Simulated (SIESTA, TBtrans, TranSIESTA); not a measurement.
# Transport through 11 atomic layers of GaAs(001), As-terminated, between Pt(100) leads (relaxed at zero bias, lead layers held), part 4 of 4

Which level of theory is enough for the transmission of 11 atomic layers of GaAs(001), As-terminated, between Pt(100) leads (relaxed at zero bias, lead layers held)? The current runs along the third cell vector; the first and last atoms are layers of the leads.

SIESTA 5.4.2, TranSIESTA 5.4.2 and TBtrans 5.4.2; PBE, numerical atomic orbitals (DZP), PseudoDojo norm-conserving files converted to PSML; other levels are named step by step (the session's first sound run).

So far, conductance (G₀): step 5 (transmission at zero bias) 0.0633; step 7 (case periodic cell) 0.0619; step 9 (case basis SZP, periodic cell) 0.0598; step 11 (LDA PseudoDojo norm-conserving, case functional LDA, periodic …) 0.0788.

## (13) Transmission at zero bias

This step: PBE, numerical atomic orbitals (DZP), PseudoDojo norm-conserving files converted to PSML; Hamiltonian of the periodic cell between leads' self-energies (TBtrans 5.4.2).

TBT.fdf reads:

```
TS.Voltage 0 eV
TBT.HS DEV.TSHS
%block TBT.k
  28 0 0 0.0
  0 28 0 0.0
  0 0 1 0.0
%endblock TBT.k
%block TBT.Contour.line
  from -0.62 eV to 0.62 eV
  delta 0.04 eV
  method mid-rule
%endblock TBT.Contour.line
TBT.T.Bulk true
TBT.DOS.Gf true
TBT.T.Eig 0
TBT.Elecs.Eta 0.0001 eV
%include DEV.fdf
```

On the command line:

```sh
$ OMP_NUM_THREADS=1 mpirun -n 4 tbtrans TBT.fdf > dense.tbt0.out
```

What it wrote:

```text
[set-up: chosen lines alone; mixer, timer, moment and ruler lines and repeats of a warning are left out throughout]
                           *  WELCOME TO TBtrans  *
reinit: Reading from file TBT.fdf
reinit: System Label: DEV
tbt: Number of transport k-points = 394
tbt: Electronic temperature (reference)             =  300.0000 K
tbt: No applied bias
tbt:           >> Electrodes <<
tbt: >> Left
tbt:   Chemical shift                               =    0.000000 eV
tbt:   Electronic temperature                       =  300.000000 K
[...]
tbt:   Electronic temperature                       =  300.000000 K
tbt:   Electrode self-energy imaginary Eta          =  0.1000E-03 eV
ts:              >> TBtrans contour <<
 Left principal cell is perfect!
 Right principal cell is perfect!
Region (21): [A]-device
  [ 9 -- 29 ]
  [ 1 -- 8 ]
  [ 9 -- 14 ]
  [ 30 -- 37 ]
  [ 23 -- 29 ]
Region (4): [TRI] device region
tbt: [memory] sum of electrode and sparse: 15.511 MB
tbt: Estimated file size of DEV.TBT.nc: 32.401 MB
[...]
Currents (ensure entire Fermi function window):
Left -> Right, V [V] / I [A]:  0.00000     V /  0.00000     A
Left -> Right, V [V] / P [W]:  0.00000     V /  0.00000     W
```

Wall time 20 min (4 MPI ranks of Arm Neoverse V1, shared host); peak memory 0.25 GiB.

One spin. Transmission against energy, zero at the Fermi level:

| energy (eV) | transmission |
| --- | --- |
| -0.600 | 0.0367 |
| -0.520 | 0.0368 |
| -0.400 | 0.0424 |
| -0.320 | 0.0548 |
| -0.240 | 0.0644 |
| -0.160 | 0.0623 |
| -0.120 | 0.0563 |
| -0.040 | 0.0626 |
| 0.000 | 0.0638 |
| 0.040 | 0.0640 |
| 0.080 | 0.0777 |
| 0.120 | 0.0757 |
| 0.240 | 0.0727 |
| 0.280 | 0.0843 |
| 0.320 | 0.0825 |
| 0.400 | 0.0812 |
| 0.520 | 0.0659 |
| 0.600 | 0.0831 |

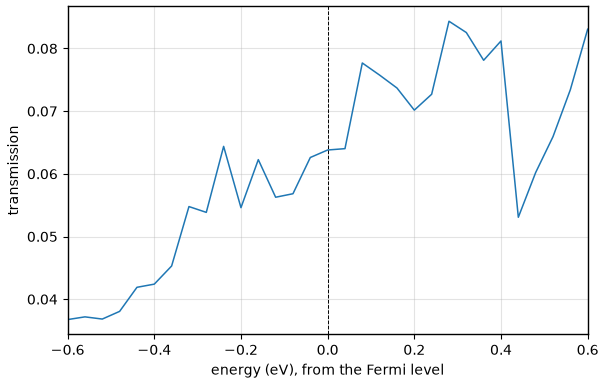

Transmission, plotted against energy.

The conductance is 0.0642 G0, 1.3 % over that of the case PBE, DZP. Per area that is a resistance of 0.0317 Ω µm².

## (14) Levels compared

This step: transmission of one junction over levels of basis, functional and code, with cost (SIESTA post-processed).

The levels are set side by side. They share one geometry, unless a row names other leads, so they differ by the settings that each row names.

Times from shared hosts. Ladder, by row:

| level | program | T at E_F, sum over listed spins | conductance (G0) | r.m.s. of T(E) from the first row | core-minutes, all zero-bias steps |
| --- | --- | --- | --- | --- | --- |
| PBE, DZP | TBtrans | 0.07363 | 0.06334 | 0 | 243.5 |
| periodic cell | TBtrans | 0.07173 | 0.06192 | 0.002064 | 93.75 |
| basis SZP, periodic cell | TBtrans | 0.07167 | 0.05981 | 0.007315 | 36.32 |
| functional LDA, periodic cell | TBtrans | 0.08975 | 0.07882 | 0.01591 | 94.72 |
| periodic cell, transverse k mesh 28×28 | TBtrans | 0.0638 | 0.06416 | 0.009575 | 160.4 |

1e-10 stands for smaller values and for energies where a level's lead has no channel. Transmission against energy, zero at the Fermi level:

| energy (eV) | PBE, DZP | periodic cell | basis SZP, periodic cell | functional LDA, periodic cell | periodic cell, transverse k mesh … |
| --- | --- | --- | --- | --- | --- |
| -0.600 | 0.0362 | 0.0363 | 0.0355 | 0.0440 | 0.0367 |
| -0.520 | 0.0354 | 0.0354 | 0.0366 | 0.0451 | 0.0368 |
| -0.400 | 0.0453 | 0.0454 | 0.0442 | 0.0554 | 0.0424 |
| -0.320 | 0.0463 | 0.0455 | 0.0441 | 0.0578 | 0.0548 |
| -0.240 | 0.0743 | 0.0757 | 0.0730 | 0.0930 | 0.0644 |
| -0.200 | 0.0538 | 0.0533 | 0.0523 | 0.0671 | 0.0546 |
| -0.120 | 0.0567 | 0.0551 | 0.0535 | 0.0675 | 0.0563 |
| 0.000 | 0.0736 | 0.0717 | 0.0717 | 0.0898 | 0.0638 |
| 0.120 | 0.0732 | 0.0722 | 0.0685 | 0.0932 | 0.0757 |
| 0.160 | 0.0899 | 0.0888 | 0.0843 | 0.106 | 0.0737 |
| 0.200 | 0.0733 | 0.0732 | 0.0649 | 0.0919 | 0.0702 |
| 0.320 | 0.0847 | 0.0928 | 0.0836 | 0.119 | 0.0825 |
| 0.400 | 0.0567 | 0.0552 | 0.0474 | 0.0715 | 0.0812 |
| 0.480 | 0.0681 | 0.0658 | 0.0553 | 0.0868 | 0.0602 |
| 0.600 | 0.0935 | 0.0904 | 0.0725 | 0.115 | 0.0831 |

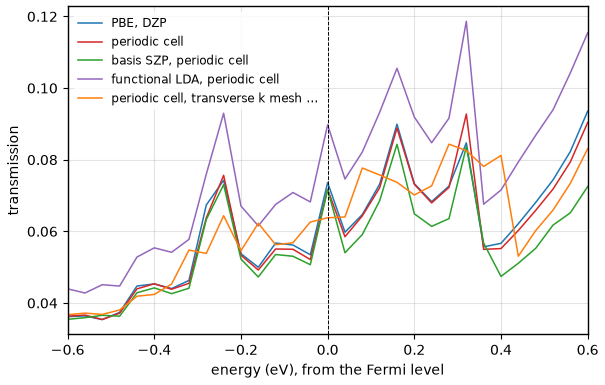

Transmission against energy.

## (15) What came out

| Property | Result |
| --- | --- |
| conductance, PBE, DZP | 0.0633 G₀ |
| conductance, periodic cell | 0.0619 G₀ |
| conductance, basis SZP, periodic cell | 0.0598 G₀ |
| conductance, functional LDA, periodic cell | 0.0788 G₀ |
| conductance, periodic cell, transverse k mesh 28×28 | 0.0642 G₀ |
| largest force component left on a free atom in the relaxation shown, at its settings | 0.0712 eV/Å |

In words: The conductance is 0.0633 G0 by PBE, DZP and spans 0.0598 (basis SZP, periodic cell) to 0.0788 G0 (functional LDA, periodic cell) over the 5 levels of the ladder counted here; side tests aren't counted. So the choice matters moderately. In the case PBE, DZP the junction passes 1.5 % of what the lead's channels allow. Among rungs that give a conductance the cost spans 36 to 244 core-minutes on shared hosts, where costs within about 30 % count as alike and the number of cycles enters too; among the ladder's rungs the cheapest within 10 % of the conductance by PBE, DZP is basis SZP, periodic cell, a match at the Fermi level that need not hold over the whole curve. In the case basis SZP, periodic cell T(E) doesn't run one way near the Fermi level; it lies from 0.051 to 0.072 within 0.08 eV. T(E) is not on one transverse mesh throughout (14×14 and 28×28), so differences between cases hold the meshes' errors too. TranSIESTA warns that the electrodes have fewer than the 20 k-points along the current that it recommends. The first level has open boundaries; rungs on a periodic cell are best compared with each other, since against an open run the change of boundary enters too. The barrier is strained to the lead's lattice, with one termination and registry; semilocal functionals give it too small a gap. Spin-orbit coupling is left out. Of the session's 17 records, 4 are not shown: repeated electrode runs and relaxations, cycles of the same form as earlier ones, some side tests of settings, or summaries that rest on unsound runs.

[Logs are printed without paths, hosts, clocks, repeated set-up lines and the standing remarks that a program may print on its own settings, such as how far it seeks lower states.]

[Hosts, paths, dates, database ids (printed as entryN), source tags and the programs' standing remarks are cut or masked in the printed files.]

[The hand estimate by Mott's formula is printed only where it lies within 25 % of the full integral.]
